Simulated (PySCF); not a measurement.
# Excited-state calculation, with input and output: C$_{24}$H$_{12}$Si$_{24}$

The run: excited-state calculation of C$_{24}$H$_{12}$Si$_{24}$ ((6,0) SiC nanotube piece). Method and program: TDDFT PBE/6-31G*, vertical, gas phase, core orbitals frozen in the response (PySCF 2.14.0).

The run did not end well. The geometry comes from this level: GFN2-xTB.

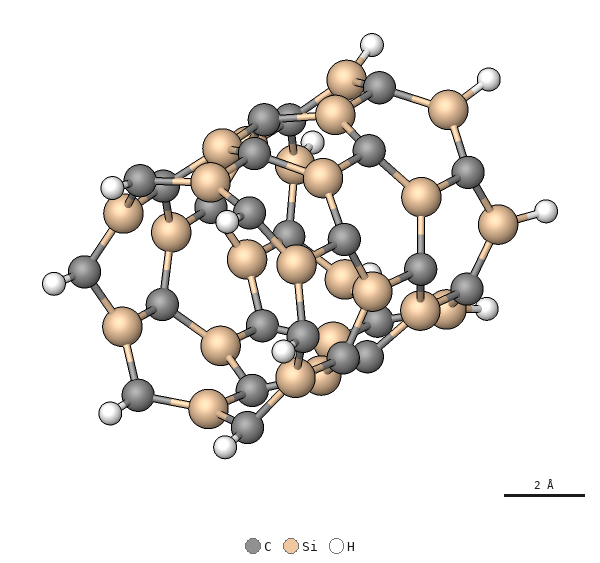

**Figure 1.** The structure as given in the input (ball-and-stick view, seen at a tilt).

**Input file**
```
{"job": {"kind": "uv", "basis": "6-31G*", "grid": 1, "kgrid": 0, "vcut": null, "nstates": 5, "ntriplets": 2, "tda": false, "delta": ["ip_vertical"], "pop": false, "xc": "PBE"}, "charge": 0, "multiplicity": 1}
C      2.810631     1.622382    -1.794316
Si     2.688937     1.552492    -3.673414
C      1.698072     2.940465    -4.344540
C      0.000200     3.244608    -1.794339
Si     0.000534     3.104377    -3.673753
C     -1.696605     2.939334    -4.344904
C     -2.809489     1.622414    -1.794205
Si    -2.688117     1.552164    -3.673352
C     -3.394167    -0.000062    -4.344657
C     -2.809833    -1.622460    -1.794050
Si    -2.688305    -1.552511    -3.673399
C     -1.697386    -2.940728    -4.344190
C      0.000057    -3.244095    -1.793872
Si     0.000060    -3.104429    -3.672942
C      1.697709    -2.940519    -4.343770
C      2.809460    -1.621611    -1.793701
Si     2.688515    -1.552050    -3.673039
C      3.394936     0.000145    -4.344447
Si     3.122594     0.000360    -1.000182
C      2.769955     1.600014     3.568864
Si     2.691532     1.554415     1.675708
C      1.630018     2.822949     0.885516
Si     1.561982     2.704751    -1.001364
C      0.000306     3.197932     3.568460
Si     0.000297     3.107811     1.675060
C     -1.628865     2.821484     0.885232
Si    -1.560873     2.704110    -1.000821
C     -2.768788     1.599268     3.568323
Si    -2.691169     1.554016     1.675546
C     -3.259209     0.000493     0.885665
Si    -3.122261     0.000085    -1.000868
C     -2.770404    -1.598485     3.569016
Si    -2.691808    -1.553486     1.675596
C     -1.629184    -2.821537     0.885945
Si    -1.561098    -2.703980    -1.000278
C     -0.000012    -3.196220     3.568751
Si     0.000089    -3.106513     1.675879
C      1.629118    -2.821062     0.885801
Si     1.561539    -2.704396    -1.000629
C      2.769498    -1.597840     3.568782
Si     2.691141    -1.553034     1.675688
C      3.259277     0.000576     0.886017
Si     3.156291     0.001047     4.348648
Si     1.578225     2.733891     4.348541
Si    -1.577059     2.732539     4.348660
Si    -3.156708     0.000812     4.348266
Si    -1.578091    -2.731936     4.348834
Si     1.577465    -2.730953     4.349155
H      1.784130     3.089290    -5.419391
H     -1.782051     3.088070    -5.419761
H     -3.565412    -0.000395    -5.419673
H     -1.783189    -3.089702    -5.419100
H      1.782719    -3.088493    -5.418920
H      3.565921    -0.000247    -5.419499
H      3.629019     0.001289     5.753982
H      1.814351     3.142781     5.753653
H     -1.811789     3.139239     5.754696
H     -3.627799     0.000839     5.753839
H     -1.814129    -3.140067     5.754757
H      1.813132    -3.138733     5.754973
```

The first line tells a small driver script what to run in PySCF; the rest is the geometry in Å.

Hardware: 4 CPU threads, shared host.

Command:
```bash
OMP_NUM_THREADS=4 python <driver script> task.json out
```

**The program's output**
```
start: PBE on a coarse grid of 67296 points
cycle   1  E = -7862.9815071615  dE =  8.490e+00  |g| = 2.523e+00  |ddm| = 9.647e+00
cycle   2  E = -7825.3445787295  dE =  3.764e+01  |g| = 9.521e+00  |ddm| = 1.746e+01
cycle   3  E = -7823.4915688940  dE =  1.853e+00  |g| = 1.000e+01  |ddm| = 2.205e+01
cycle   4  E = -7863.7635999100  dE = -4.027e+01  |g| = 1.874e+00  |ddm| = 1.464e+01
cycle   5  E = -7864.1609753699  dE = -3.974e-01  |g| = 1.387e+00  |ddm| = 3.851e+00
cycle   6  E = -7864.8536747164  dE = -6.927e-01  |g| = 3.885e-01  |ddm| = 2.772e+00
cycle   7  E = -7864.7745285286  dE =  7.915e-02  |g| = 5.361e-01  |ddm| = 2.600e+00
cycle   8  E = -7864.8518114866  dE = -7.728e-02  |g| = 3.627e-01  |ddm| = 4.199e-01
cycle   9  E = -7864.8583561779  dE = -6.545e-03  |g| = 3.437e-01  |ddm| = 2.605e+00
cycle  10  E = -7864.8656654604  dE = -7.309e-03  |g| = 3.282e-01  |ddm| = 2.604e+00
cycle  11  E = -7864.8392038659  dE =  2.646e-02  |g| = 3.873e-01  |ddm| = 2.600e+00
...
cycle 121  E = -7864.1784755720  dE = -1.266e-05  |g| = 5.172e-03  |ddm| = 9.163e-03
cycle 122  E = -7864.1784589013  dE =  1.667e-05  |g| = 9.100e-03  |ddm| = 1.071e-02
cycle 123  E = -7864.1784856656  dE = -2.676e-05  |g| = 6.933e-03  |ddm| = 7.554e-03
cycle 124  E = -7864.1784808009  dE =  4.865e-06  |g| = 8.597e-03  |ddm| = 6.784e-03
cycle 125  E = -7864.1785220473  dE = -4.125e-05  |g| = 3.788e-03  |ddm| = 1.196e-02
cycle 126  E = -7864.1785336501  dE = -1.160e-05  |g| = 2.629e-03  |ddm| = 8.587e-03
cycle 127  E = -7864.1785408143  dE = -7.164e-06  |g| = 2.235e-03  |ddm| = 7.753e-03
cycle 128  E = -7864.1785478998  dE = -7.086e-06  |g| = 1.712e-03  |ddm| = 7.077e-03
cycle 129  E = -7864.1785488973  dE = -9.976e-07  |g| = 1.498e-03  |ddm| = 5.759e-03
cycle 130  E = -7864.1785556342  dE = -6.737e-06  |g| = 1.287e-03  |ddm| = 5.100e-03
SCF not converged, last energy = -7864.1785556342
```

**Outcome**

| quantity | value |
| --- | --- |
| outcome | not converged |
| total energy | −7864.178556 hartree |
| HOMO | −4.36 eV |
| LUMO | 3.79 eV |
| dipole moment | 5.80 D |
| wall time | 5.5 min (CPU time 17 min) |
| peak memory | 2.6 GiB |

The run did not converge. At least one of its steps failed, so the values that rest on that step are not results.

Hardware used: 4 threads of Intel Xeon Platinum 8259CL. The machine was shared with other jobs.
